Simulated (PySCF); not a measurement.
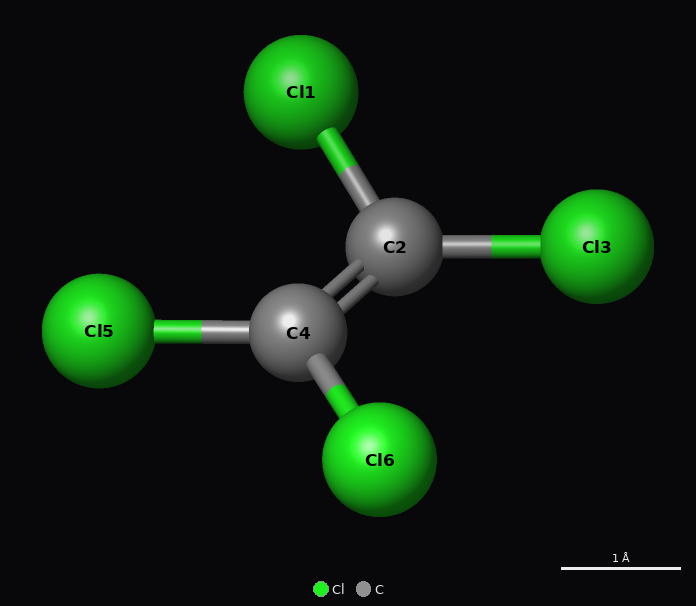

Orthographic view with a scale bar. Geometry: a frame of a GFN2-xTB molecular-dynamics simulation, not a minimum.

Give an XYZ file in the frame of the picture: x to the right, y up, z towards the viewer, origin at the mean of the atomic positions.

```xyz
6
C2Cl4
Cl  -0.37   1.63  -1.22
C    0.42   0.32  -0.44
Cl   2.13   0.32  -0.38
C   -0.40  -0.40   0.36
Cl  -2.08  -0.39   0.17
Cl   0.29  -1.48   1.51
```

The PBE0/pcSseg-1 NMR shielding run behind this (6 atoms in its input) took 28 s of wall time on one thread (processor not recorded).
